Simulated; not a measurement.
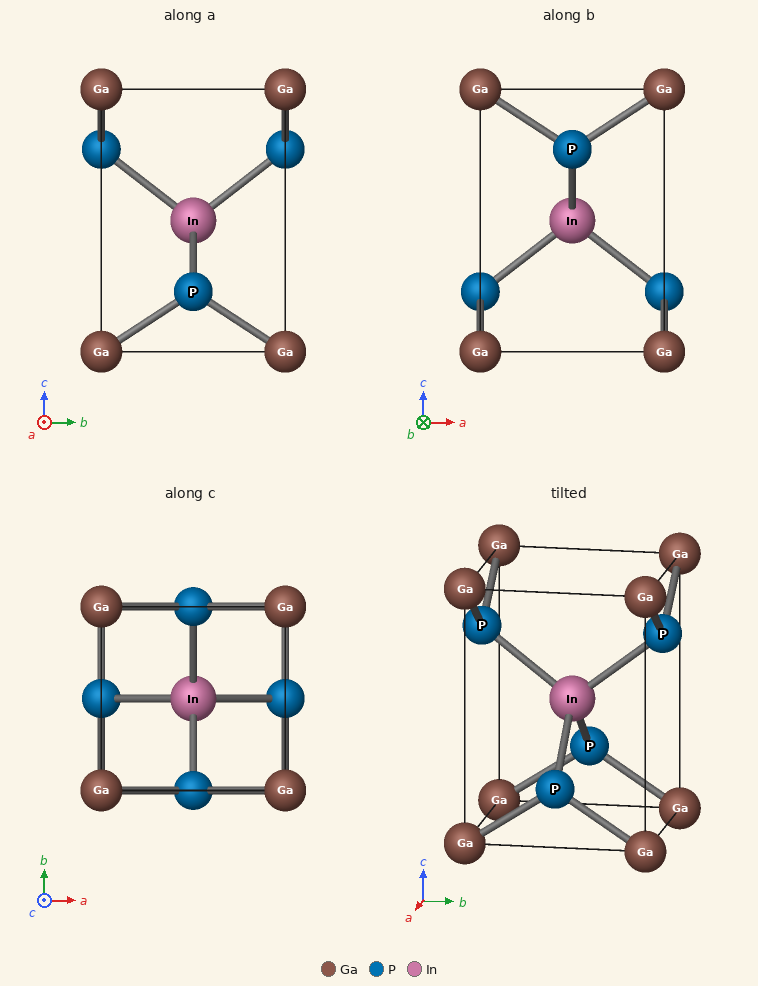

View along the a axis, along the b axis, along the c axis and slightly off an axis, drawn as a ball-and-stick model. Atoms at the boundary of the conventional unit cell (the box) are drawn once for each face, edge or corner they touch.

Lattice parameters: a = 4.004 Å, b = 4.004 Å, c = 5.713 Å, α = 90.00°, β = 90.00°, γ = 90.00°. Put a along x and b in the xy plane.

**Give the atomic positions as a POSCAR file, with free fractional coordinates to two decimals.**

```
Ga P In
1.0
     4.004    0.000    0.000
     0.000    4.004    0.000
     0.000    0.000    5.713
Ga P In
1 2 1
Direct
  0.00 0.00 0.00
  0.00 0.50 0.23
  0.50 0.00 0.77
  0.50 0.50 0.50
```

It goes back to a structure type filled with these elements by a generator (whether the compound takes this form wasn't checked). Earlier steps of the study may have refined or changed the cell and positions. It was run through an electronic-structure code as a DFT input.
